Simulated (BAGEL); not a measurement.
# C5H8 (Ethenylcyclopropane) at HF/cc-pVDZ (density fitting with cc-pvqz-jkfit)

What is the vertical singlet–triplet gap of C5H8 (Ethenylcyclopropane) at HF/cc-pVDZ (density fitting with cc-pvqz-jkfit)? 

The calculation is run with BAGEL 1.2.2.

### Step 1. The structure to begin with

C5H8 has 13 atoms, charge 0, and is taken as a singlet. SMILES: `C=CC1CC1`. The coordinates come from a PBE0-D4/def2-TZVP relaxation. This is one conformer, not always the lowest.

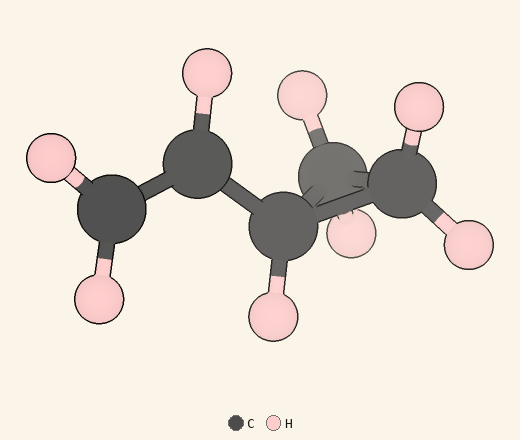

Viewed from a chosen angle; carbon dark grey, hydrogen pink.

### Step 2. A single-point energy at HF/cc-pVDZ (density fitting with cc-pvqz-jkfit)

The input, job.json:

```json
{ "bagel": [

{
  "title": "molecule",
  "basis": "cc-pvdz.json",
  "df_basis": "cc-pvqz-jkfit",
  "angstrom": true,
  "geometry": [
    { "atom": "C", "xyz": [      -1.966840,      -1.121820,      -0.028780 ] },
    { "atom": "C", "xyz": [      -1.085250,      -0.129870,      -0.000330 ] },
    { "atom": "C", "xyz": [       0.372200,      -0.292190,      -0.008270 ] },
    { "atom": "C", "xyz": [       1.225270,       0.720570,      -0.727410 ] },
    { "atom": "C", "xyz": [       1.229000,       0.678920,       0.762000 ] },
    { "atom": "H", "xyz": [      -3.032950,      -0.930950,      -0.021000 ] },
    { "atom": "H", "xyz": [      -1.650600,      -2.159610,      -0.061030 ] },
    { "atom": "H", "xyz": [      -1.444310,       0.898430,       0.031580 ] },
    { "atom": "H", "xyz": [       0.720780,      -1.319170,      -0.037990 ] },
    { "atom": "H", "xyz": [       0.713860,       1.542080,      -1.214400 ] },
    { "atom": "H", "xyz": [       2.096140,       0.356020,      -1.257370 ] },
    { "atom": "H", "xyz": [       0.720140,       1.471920,       1.296600 ] },
    { "atom": "H", "xyz": [       2.102550,       0.285670,       1.266380 ] }
  ]
},

{
  "title": "hf"
},

{
  "title": "print",
  "file": "orbitals.molden",
  "orbitals": true
}

]}
```

The basis set cc-pVDZ is read from a file made from the Basis Set Exchange's data (not shown).

On the command line:

```
$ BAGEL_NUM_THREADS=1 BAGEL job.json > job.out
```

The program printed:

```text
* using 1 threads per process

  ===============================================================
  ===============================================================

  *** Geometry ***

  { "atom" : "C", "xyz" : [     -3.716789,     -2.119933,     -0.054386 ] },
  { "atom" : "C", "xyz" : [     -2.050825,     -0.245419,     -0.000624 ] },
  { "atom" : "C", "xyz" : [      0.703356,     -0.552159,     -0.015628 ] },
  { "atom" : "C", "xyz" : [      2.315425,      1.361680,     -1.374606 ] },
  { "atom" : "C", "xyz" : [      2.322473,      1.282973,      1.439971 ] },
  { "atom" : "H", "xyz" : [     -5.731445,     -1.759241,     -0.039684 ] },
  { "atom" : "H", "xyz" : [     -3.119182,     -4.081071,     -0.115330 ] },
  { "atom" : "H", "xyz" : [     -2.729350,      1.697787,      0.059678 ] },
  { "atom" : "H", "xyz" : [      1.362077,     -2.492870,     -0.071791 ] },
  { "atom" : "H", "xyz" : [      1.349000,      2.914109,     -2.294883 ] },
  { "atom" : "H", "xyz" : [      3.961131,      0.672780,     -2.376085 ] },
  { "atom" : "H", "xyz" : [      1.360867,      2.781526,      2.450219 ] },
  { "atom" : "H", "xyz" : [      3.973244,      0.539838,      2.393111 ] },

  Number of auxiliary basis functions:      938

  Since a DF basis is specified, we compute 2- and 3-index integrals:
    o Being stored without compression. Storage requirement is 0.091 GB

  Number of basis functions:      110
  Number of electrons      :       38

    * METHOD: MOLECULE                             1.01

  *** RHF ***

  === Nuclear Repulsion ===
   163.7743322885

      * DIIS with orbital gradients will be used.

  === RHF iteration (cc-pvdz.json) ===
      0       -193.78458104          0.01299452           0.19
      1       -193.93523038          0.00507860           0.19
      2       -193.95387404          0.00153079           0.19
      3       -193.95568270          0.00029101           0.19
      4       -193.95575514          0.00008681           0.18
      5       -193.95576164          0.00001912           0.20
      6       -193.95576215          0.00001102           0.20
      7       -193.95576230          0.00000274           0.20
      8       -193.95576232          0.00000089           0.20
      9       -193.95576232          0.00000032           0.19
     10       -193.95576232          0.00000012           0.19
     11       -193.95576232          0.00000005           0.19
     12       -193.95576232          0.00000001           0.19
     13       -193.95576232          0.00000000           0.19
    * SCF iteration converged.

    * Permanent dipole moment:
           (   -0.180241,    -0.080941,    -0.001849) a.u.

    * METHOD: HF                                   3.09

    * METHOD: PRINT                                0.02

  ===============================================================
```

It took 4.5 s on 1 thread of Arm Neoverse V2, shared host; peak memory 0.26 GiB.

### Step 3. The triplet, same level

The input, input.json:

```json
{ "bagel" : [

{
  "title" : "molecule",
  "basis" : "cc-pvdz.json",
  "df_basis" : "cc-pvqz-jkfit",
  "angstrom" : "true",
  "geometry" : [
    { "atom" : "C", "xyz" : [      -1.966840,      -1.121820,      -0.028780 ] },
    { "atom" : "C", "xyz" : [      -1.085250,      -0.129870,      -0.000330 ] },
    { "atom" : "C", "xyz" : [       0.372200,      -0.292190,      -0.008270 ] },
    { "atom" : "C", "xyz" : [       1.225270,       0.720570,      -0.727410 ] },
    { "atom" : "C", "xyz" : [       1.229000,       0.678920,       0.762000 ] },
    { "atom" : "H", "xyz" : [      -3.032950,      -0.930950,      -0.021000 ] },
    { "atom" : "H", "xyz" : [      -1.650600,      -2.159610,      -0.061030 ] },
    { "atom" : "H", "xyz" : [      -1.444310,       0.898430,       0.031580 ] },
    { "atom" : "H", "xyz" : [       0.720780,      -1.319170,      -0.037990 ] },
    { "atom" : "H", "xyz" : [       0.713860,       1.542080,      -1.214400 ] },
    { "atom" : "H", "xyz" : [       2.096140,       0.356020,      -1.257370 ] },
    { "atom" : "H", "xyz" : [       0.720140,       1.471920,       1.296600 ] },
    { "atom" : "H", "xyz" : [       2.102550,       0.285670,       1.266380 ] }
  ]
},

{ "title" : "uhf", "nopen" : 2 },

{ "title" : "print", "file" : "orbitals.molden", "orbitals" : "true" }

]}
```

The basis set cc-pVDZ is read from a file made from the Basis Set Exchange's data (not shown).

On the command line:

```
$ BAGEL_NUM_THREADS=1 BAGEL input.json > input.out
```

The program printed:

```text
* using 1 threads per process

  ===============================================================
  ===============================================================

  *** Geometry ***

  { "atom" : "C", "xyz" : [     -3.716789,     -2.119933,     -0.054386 ] },
  { "atom" : "C", "xyz" : [     -2.050825,     -0.245419,     -0.000624 ] },
  { "atom" : "C", "xyz" : [      0.703356,     -0.552159,     -0.015628 ] },
  { "atom" : "C", "xyz" : [      2.315425,      1.361680,     -1.374606 ] },
  { "atom" : "C", "xyz" : [      2.322473,      1.282973,      1.439971 ] },
  { "atom" : "H", "xyz" : [     -5.731445,     -1.759241,     -0.039684 ] },
  { "atom" : "H", "xyz" : [     -3.119182,     -4.081071,     -0.115330 ] },
  { "atom" : "H", "xyz" : [     -2.729350,      1.697787,      0.059678 ] },
  { "atom" : "H", "xyz" : [      1.362077,     -2.492870,     -0.071791 ] },
  { "atom" : "H", "xyz" : [      1.349000,      2.914109,     -2.294883 ] },
  { "atom" : "H", "xyz" : [      3.961131,      0.672780,     -2.376085 ] },
  { "atom" : "H", "xyz" : [      1.360867,      2.781526,      2.450219 ] },
  { "atom" : "H", "xyz" : [      3.973244,      0.539838,      2.393111 ] },

  Number of auxiliary basis functions:      938

  Since a DF basis is specified, we compute 2- and 3-index integrals:
    o Being stored without compression. Storage requirement is 0.091 GB

  Number of basis functions:      110
  Number of electrons      :       38

    * METHOD: MOLECULE                             1.00

  *** Open-shell HF ***

  === Nuclear Repulsion ===
   163.7743322885

      * DIIS with orbital gradients will be used.

  === UHF iteration (cc-pvdz.json) ===
      0       -193.61013742          0.02529490           0.38
      1       -193.78500875          0.00976643           0.40
      2       -193.81541622          0.00444455           0.40
      3       -193.82271343          0.00177108           0.36
      4       -193.82665506          0.00071617           0.39
      5       -193.82735098          0.00030324           0.38
      6       -193.82744939          0.00004516           0.37
      7       -193.82745899          0.00001481           0.37
      8       -193.82746199          0.00000665           0.38
      9       -193.82746312          0.00000292           0.38
     10       -193.82746347          0.00000207           0.39
     11       -193.82746367          0.00000109           0.37
     12       -193.82746370          0.00000032           0.39
     13       -193.82746371          0.00000012           0.38
     14       -193.82746371          0.00000007           0.38
     15       -193.82746371          0.00000003           0.38
     16       -193.82746371          0.00000002           0.42
     17       -193.82746371          0.00000001           0.38
     18       -193.82746371          0.00000001           0.39
    * SCF iteration converged.

    * S^2 (UHF) is 2.0250

    * Permanent dipole moment:
           (   -0.086211,    -0.014678,    -0.000101) a.u.

    * METHOD: UHF                                  7.67

    * METHOD: PRINT                                0.02

  ===============================================================
```

Wall time 9 s (1 thread of Arm Neoverse V2, shared host); peak memory 0.26 GiB.

### Step 4. What came out

At HF/cc-pVDZ (density fitting with cc-pvqz-jkfit):

| quantity | value |
| --- | --- |
| singlet: total energy | -193.95576 Eh |
| singlet: dipole moment | 0.50 D |
| singlet: HOMO energy | -9.14 eV |
| singlet: LUMO energy | 4.74 eV |
| singlet: HOMO–LUMO gap | 13.88 eV |
| triplet: total energy | -193.82746 Eh |
| triplet: dipole moment | 0.22 D |
| triplet: ⟨S²⟩ | 2.025 |
| vertical energy of the triplet above the singlet | 3.491 eV |

What this shows: At this shape the triplet lies 3.49 eV (337 kJ/mol) above the singlet.
